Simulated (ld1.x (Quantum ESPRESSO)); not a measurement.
# Pt: pseudopotential generation

Platinum (Pt, Z = 78), core [Kr] 4d10, reference valence 4f14 5s2 5p6 5d9.5 6s0.5 6p0, valence charge 32. Level asked for: TM potential, PBEsol, scalar-relativistic, made with ld1.x (Quantum ESPRESSO) 7.5.

**Input**
```
 &input
   title='Pt', zed=78., rel=1, dft='PBESOL', iswitch=3,
   config='[Xe] 4f14 5d9.5 6s0.5 6p0',
   nld=4, rlderiv=2.20, eminld=-9.0, emaxld=5.0, deld=0.04
 /
 &inputp
   pseudotype=2, tm=.true., lloc=-1, rcloc=1.95,
   nlcc=.true.,
   file_pseudopw='Pt.UPF', file_wfcaegen='ae.wfc', file_wfcncgen='nc.wfc', file_beta='beta', file_chi='chi'
 /
4
5S  1  0   2.00   0.00  1.25  1.25  0.0
5P  2  1   6.00   0.00  1.75  1.75  0.0
5D  3  2   9.50   0.00  2.00  2.00  0.0
4F  4  3  14.00   0.00  0.85  0.85  0.0
 &test
   configts(1)='4f14 5s2 5p6 5d9.5 6s0.5 6p0'
 /
```

Command:
```bash
ld1.x < Pt.in > Pt.out
```

**Log**
```
     Program LD1 v.7.5
     --------------------------- All-electron run ----------------------------

     Pt
     scalar relativistic calculation

     atomic number is 78.00
     dft =PBESOL   lsd =0 sic =0 latt =0  beta=0.20 tr2=1.0E-14
     Exchange-correlation= PBESOL
                           (   1   4  10   8   0   0   0)
     mesh =1277 r(mesh) =  98.81913 a.u. xmin = -7.00 dx = 0.01250
     1 Ry =  13.60569312 eV, c = 137.03599908

     n l     nl                  e(Ry)          e(Ha)          e(eV)
     1 0     1S 1( 2.00)     -5763.0349     -2881.5175    -78410.0847
     2 0     2S 1( 2.00)     -1012.3459      -506.1730    -13773.6683
     2 1     2P 1( 6.00)      -877.3274      -438.6637    -11936.6479
     3 0     3S 1( 2.00)      -237.7054      -118.8527     -3234.1462
     3 1     3P 1( 6.00)      -198.3957       -99.1979     -2699.3112
     4 0     4S 1( 2.00)       -50.9795       -25.4897      -693.6108
     4 1     4P 1( 6.00)       -38.0893       -19.0446      -518.2309
     3 2     3D 1(10.00)      -155.7815       -77.8908     -2119.5154
     5 0     5S 1( 2.00)        -7.3958        -3.6979      -100.6243
     5 1     5P 1( 6.00)        -4.0317        -2.0158       -54.8537
     4 2     4D 1(10.00)       -22.4453       -11.2227      -305.3841
     4 3     4F 1(14.00)        -5.0600        -2.5300       -68.8448
     5 2     5D 1( 9.50)        -0.3890        -0.1945        -5.2924
     6 0     6S 1( 0.50)        -0.3890        -0.1945        -5.2923
     6 1     6P 1( 0.00)        -0.0457        -0.0229        -0.6221

     final scf error:  5.1E-15 reached in  42 iterations

     Etot =  -36816.741725 Ry,  -18408.370862 Ha, -500917.289692 eV

     Ekin =   41068.212098 Ry,   20534.106049 Ha,  558761.490913 eV
     Encl =  -91518.021458 Ry,  -45759.010729 Ha,-1245166.115178 eV
     Eh   =   14331.278315 Ry,    7165.639157 Ha,  194986.974809 eV
     Exc  =    -698.210679 Ry,    -349.105340 Ha,   -9499.640236 eV

     normalization and overlap integrals

     s(1S/1S) =  1.000000  <r> =   0.0171  <r2> =    0.0004  r(max) =   0.0106
     s(2S/2S) =  1.000000  <r> =   0.0724  <r2> =    0.0062  r(max) =   0.0612
     s(2P/2P) =  1.000000  <r> =   0.0652  <r2> =    0.0052  r(max) =   0.0507
     s(3S/3S) =  1.000000  <r> =   0.1871  <r2> =    0.0401  r(max) =   0.1726
     s(3P/3P) =  1.000000  <r> =   0.1882  <r2> =    0.0411  r(max) =   0.1726
     s(4S/4S) =  1.000000  <r> =   0.4151  <r2> =    0.1945  r(max) =   0.3890
     s(4P/4P) =  1.000000  <r> =   0.4420  <r2> =    0.2221  r(max) =   0.4089
     s(3D/3D) =  1.000000  <r> =   0.1705  <r2> =    0.0340  r(max) =   0.1396
     s(5S/5S) =  1.000000  <r> =   0.9527  <r2> =    1.0192  r(max) =   0.8657
     s(5P/5P) =  1.000000  <r> =   1.1064  <r2> =    1.3874  r(max) =   0.9810
     s(4D/4D) =  1.000000  <r> =   0.4683  <r2> =    0.2536  r(max) =   0.4193
     s(4F/4F) =  1.000000  <r> =   0.5163  <r2> =    0.3249  r(max) =   0.3842
     s(5D/5D) =  1.000000  <r> =   1.7329  <r2> =    3.6854  r(max) =   1.2754
     s(6S/6S) =  1.000000  <r> =   2.9638  <r2> =   10.1547  r(max) =   2.4128
     s(6P/6P) =  1.000000  <r> =   5.3339  <r2> =   35.0629  r(max) =   3.7370

     ------------------------ End of All-electron run ------------------------

     --------------------- Generating NC pseudopotential ---------------------

      Generating local potential from pseudized AE potential:
      Matching radius rcloc =   1.9500

      Local pseudo, rcloc= 1.951 Estimated cut-off energy=     6.69 Ry

      Computing core charge for nlcc:

       r > 0.28 : true rho core
       r < 0.28 : rho core = a sin(br)/r    a= 212.08  b=   7.88

      Integrated core pseudo-charge :  25.24

      Wfc   5S  rcut= 1.244  Using Troullier-Martins method

      Wfc   5P  rcut= 1.765  Using Troullier-Martins method

      Wfc   5D  rcut= 2.000  Using Troullier-Martins method

      Wfc   4F  rcut= 0.855  Using Troullier-Martins method

       Warning: n=2, l=0 expected 1 nodes, found 2
       Setting wfc to zero for this iteration
       (This warning will only be printed once per wavefunction)

     ------------------- End of pseudopotential generation -------------------

     --------------------------- All-electron run ----------------------------

     Pt
     scalar relativistic calculation

     atomic number is 78.00
     dft =PBESOL   lsd =0 sic =0 latt =0  beta=0.20 tr2=1.0E-14
     Exchange-correlation= PBESOL
                           (   1   4  10   8   0   0   0)
     mesh =1277 r(mesh) =  98.81913 a.u. xmin = -7.00 dx = 0.01250
     1 Ry =  13.60569312 eV, c = 137.03599908

     n l     nl                  e(Ry)          e(Ha)          e(eV)
     1 0     1S 1( 2.00)     -5763.0349     -2881.5175    -78410.0847
     2 0     2S 1( 2.00)     -1012.3459      -506.1730    -13773.6683
     2 1     2P 1( 6.00)      -877.3274      -438.6637    -11936.6479
     3 0     3S 1( 2.00)      -237.7054      -118.8527     -3234.1462
     3 1     3P 1( 6.00)      -198.3957       -99.1979     -2699.3112
     4 0     4S 1( 2.00)       -50.9795       -25.4897      -693.6108
     4 1     4P 1( 6.00)       -38.0893       -19.0446      -518.2309
     3 2     3D 1(10.00)      -155.7815       -77.8908     -2119.5154
     5 0     5S 1( 2.00)        -7.3958        -3.6979      -100.6243
     5 1     5P 1( 6.00)        -4.0317        -2.0158       -54.8537
     4 2     4D 1(10.00)       -22.4453       -11.2227      -305.3841
     4 3     4F 1(14.00)        -5.0600        -2.5300       -68.8448
     5 2     5D 1( 9.50)        -0.3890        -0.1945        -5.2924
     6 0     6S 1( 0.50)        -0.3890        -0.1945        -5.2923
     6 1     6P 1( 0.00)        -0.0457        -0.0229        -0.6221

     final scf error:  5.1E-15 reached in  42 iterations

     Etot =  -36816.741725 Ry,  -18408.370862 Ha, -500917.289692 eV

     Ekin =   41068.212098 Ry,   20534.106049 Ha,  558761.490913 eV
     Encl =  -91518.021458 Ry,  -45759.010729 Ha,-1245166.115178 eV
     Eh   =   14331.278315 Ry,    7165.639157 Ha,  194986.974809 eV
     Exc  =    -698.210679 Ry,    -349.105340 Ha,   -9499.640236 eV

     normalization and overlap integrals

     s(1S/1S) =  1.000000  <r> =   0.0171  <r2> =    0.0004  r(max) =   0.0106
     s(2S/2S) =  1.000000  <r> =   0.0724  <r2> =    0.0062  r(max) =   0.0612
     s(2P/2P) =  1.000000  <r> =   0.0652  <r2> =    0.0052  r(max) =   0.0507
     s(3S/3S) =  1.000000  <r> =   0.1871  <r2> =    0.0401  r(max) =   0.1726
     s(3P/3P) =  1.000000  <r> =   0.1882  <r2> =    0.0411  r(max) =   0.1726
     s(4S/4S) =  1.000000  <r> =   0.4151  <r2> =    0.1945  r(max) =   0.3890
     s(4P/4P) =  1.000000  <r> =   0.4420  <r2> =    0.2221  r(max) =   0.4089
     s(3D/3D) =  1.000000  <r> =   0.1705  <r2> =    0.0340  r(max) =   0.1396
     s(5S/5S) =  1.000000  <r> =   0.9527  <r2> =    1.0192  r(max) =   0.8657
     s(5P/5P) =  1.000000  <r> =   1.1064  <r2> =    1.3874  r(max) =   0.9810
     s(4D/4D) =  1.000000  <r> =   0.4683  <r2> =    0.2536  r(max) =   0.4193
     s(4F/4F) =  1.000000  <r> =   0.5163  <r2> =    0.3249  r(max) =   0.3842
     s(5D/5D) =  1.000000  <r> =   1.7329  <r2> =    3.6854  r(max) =   1.2754
     s(6S/6S) =  1.000000  <r> =   2.9638  <r2> =   10.1547  r(max) =   2.4128
     s(6P/6P) =  1.000000  <r> =   5.3339  <r2> =   35.0629  r(max) =   3.7370

     ------------------------ End of All-electron run ------------------------

     Computing logarithmic derivative in   2.19693

       Warning: n=4, l=3 expected 0 nodes, found 1
       Setting wfc to zero for this iteration
       (This warning will only be printed once per wavefunction)

       Warning: n=1, l=0 expected 0 nodes, found 1
       Setting wfc to zero for this iteration
       (This warning will only be printed once per wavefunction)

       Warning: n=2, l=1 expected 0 nodes, found 1
       Setting wfc to zero for this iteration
       (This warning will only be printed once per wavefunction)

 %%%%%%%%%%%%%%%%%%%%%%%%%%%%%%%%%%%%%%%%%%%%%%%%%%%%%%%%%%%%%%%%%%%%%%%%%%%%%%
     Error in routine run_pseudo (1):
     Errors in PS-KS equation
 %%%%%%%%%%%%%%%%%%%%%%%%%%%%%%%%%%%%%%%%%%%%%%%%%%%%%%%%%%%%%%%%%%%%%%%%%%%%%%

     stopping ...
```

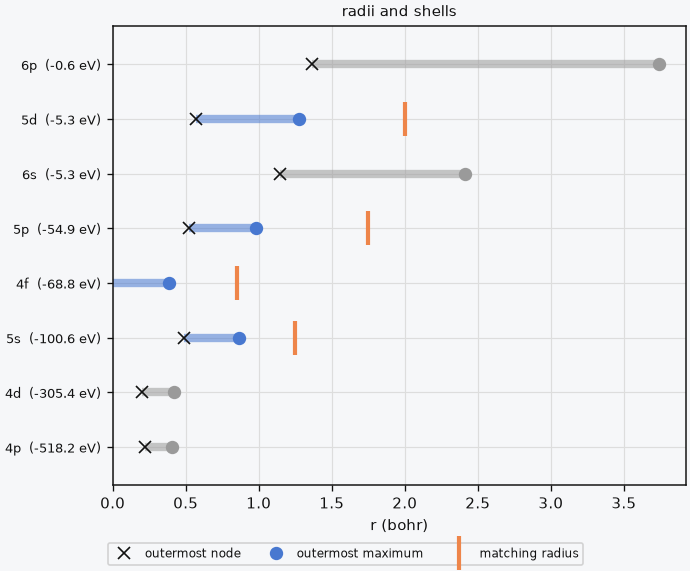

**Figure 1.** Outer shells of the all-electron reference atom: each bar runs from the outermost node (or the nucleus) to the outermost maximum of u(r); the tick is the radius chosen for the pseudo-wave. Shells without a tick have no pseudo-wave of their own. Levels, nodes and maxima are from ld1.x, scalar-relativistic.

- Radii against the shells: 5s: 1.25 bohr, outside the maximum; 4f: 0.85 bohr, outside the maximum; 5p: 1.75 bohr, outside the maximum; 5d: 2.00 bohr, outside the maximum.

**What the run reported**

| quantity | value |
| --- | --- |
| outcome | ended with an error |
| hardware | 1 CPU thread, shared host |
| wall time | 0.8 s |

**What went wrong**

The generator stopped with the message “run_pseudo: Errors in PS-KS equation”. In words: the pseudo-atom solver did not find the valence states with the expected number of nodes, which is the usual sign of a ghost state.
